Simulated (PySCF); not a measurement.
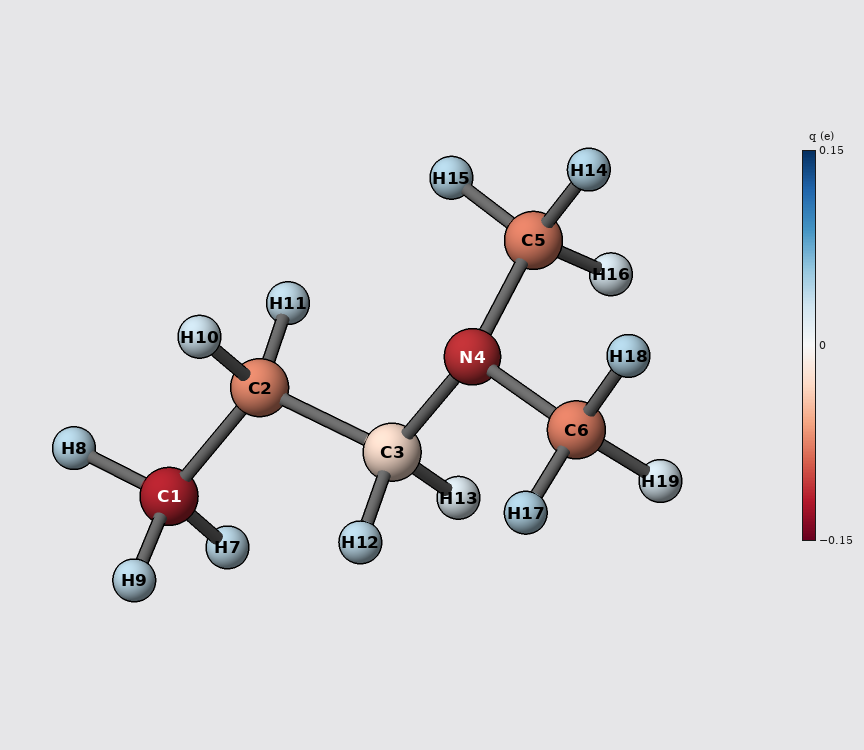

Atoms are coloured by their Hirshfeld charges. Computed geometry: PBE0-D3(BJ)/def2-SVP optimisation. No frequency run is at hand to confirm it as a minimum. Level of theory: PBE0/pcSseg-1 in acetonitrile (IEF-PCM) (PySCF 2.14.0).

Give the Hirshfeld charges atom by atom.

```tsv
atom	value (e)
C1	−0.11
C2	−0.07
C3	−0.03
N4	−0.11
C5	−0.07
C6	−0.07
H7	0.04
H8	0.04
H9	0.04
H10	0.03
H11	0.04
H12	0.04
H13	0.02
H14	0.04
H15	0.04
H16	0.02
H17	0.04
H18	0.04
H19	0.02
```

The PBE0/pcSseg-1 NMR shielding run behind this (19 atoms in its input) took 21 s on one thread (processor not recorded).
